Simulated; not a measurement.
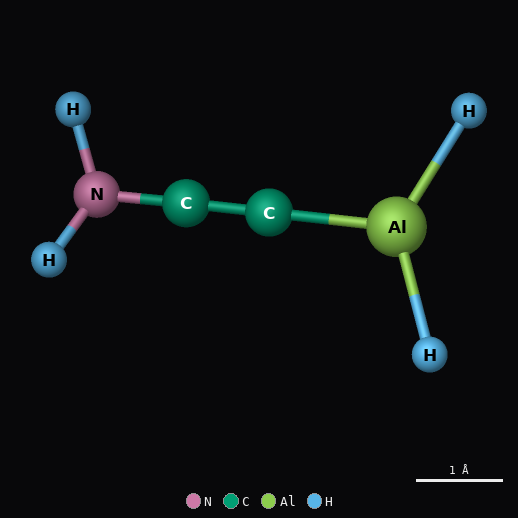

The structure as it stands in the input.

Input file:

```yaml
crystal:
  periodic: [false, false, false]
  atoms:
    - {symbol: N, position_ang: [0.086872, 1.781896, 0.233573]}
    - {symbol: C, position_ang: [0.029585, 0.718273, 0.088324]}
    - {symbol: C, position_ang: [-0.054758, -0.253571, -0.078210]}
    - {symbol: Al, position_ang: [-0.184017, -1.746839, -0.333523]}
    - {symbol: H, position_ang: [0.962907, 2.166768, -0.147536]}
    - {symbol: H, position_ang: [-0.369227, 2.066556, 1.112063]}
    - {symbol: H, position_ang: [0.845318, -2.285226, -1.460201]}
    - {symbol: H, position_ang: [-1.316680, -2.447857, 0.585508]}
basis:
  gaussian: {orbitals: def2-SVP}
hamiltonian: {xc: pbe, dispersion: d4}
relax: {f_tol: 0.03, max_steps: 250}
```

Command:

```sh
dft run in.yaml --threads 2 --pin off --events-out ev --progress --plain --max-ram 4352MiB
```

Output (its end):

```
913 factors; their error is unknown
mean field -10210.97960937 eV, -375.2465793937 hartree, gradient 1.4e-5 eV, S^2 0.000000; 1 other end points of the search recorded, 0 dependent functions left out
the calculation of the forces begins
reference -10210.97964903 eV, -375.2465808514 hartree; 18, 18 occupied and 62, 62 virtual orbitals, 913 factors
Total energy: -10211.10287013 eV, -375.2511091432 hartree
Atom 0 at     0.150017     2.204753     0.333991 Å, force     0.013281     0.014508     0.015230 eV/Å
Atom 1 at     0.053059     0.893541     0.127156 Å, force    -0.004088     0.000017    -0.004340 eV/Å
Atom 2 at    -0.064052    -0.328015    -0.093847 Å, force     0.003676    -0.006094     0.003422 eV/Å
Atom 3 at    -0.231662    -2.181583    -0.418452 Å, force     0.001061     0.005657     0.001573 eV/Å
Atom 4 at     0.970938     2.704454    -0.016229 Å, force    -0.008782    -0.004906    -0.003454 eV/Å
Atom 5 at    -0.281114     2.610188     1.168267 Å, force    -0.002586    -0.004438    -0.009341 eV/Å
Atom 6 at     0.712412    -2.875610    -1.506857 Å, force     0.000181    -0.002255    -0.002932 eV/Å
Atom 7 at    -1.309597    -3.027728     0.405968 Å, force    -0.002743    -0.002489    -0.000159 eV/Å
Dipole moment:     0.169473     0.792437     0.242195 e Å
```

A run of the calculation behind this (8 atoms in its input) needed 12 s on 2 threads of Arm Neoverse V1. The host was shared, so the time is rough. The program was a development build.
